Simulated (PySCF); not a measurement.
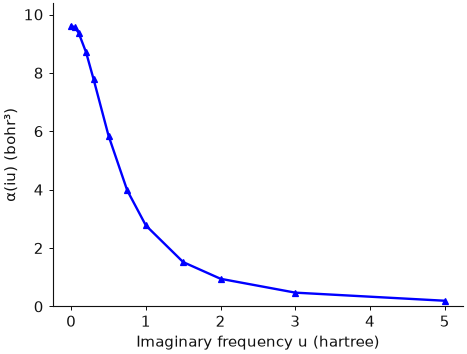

Dipole polarisability at imaginary frequency of Se²⁺ ([Ar] 3d¹⁰ 4s² 4p²). Coupled response at the PW91 level; PySCF, dyall-av2z, non-relativistic, unrestricted single determinants, no spin-orbit coupling.

Give the static polarisability, its fall-off and C₆.

The static dipole polarisability is 9.62 bohr³; α(iu) falls to half of it near u = 0.63 hartree. The Casimir–Polder integral gives C₆ = 43.8 hartree bohr⁶ for two such species.
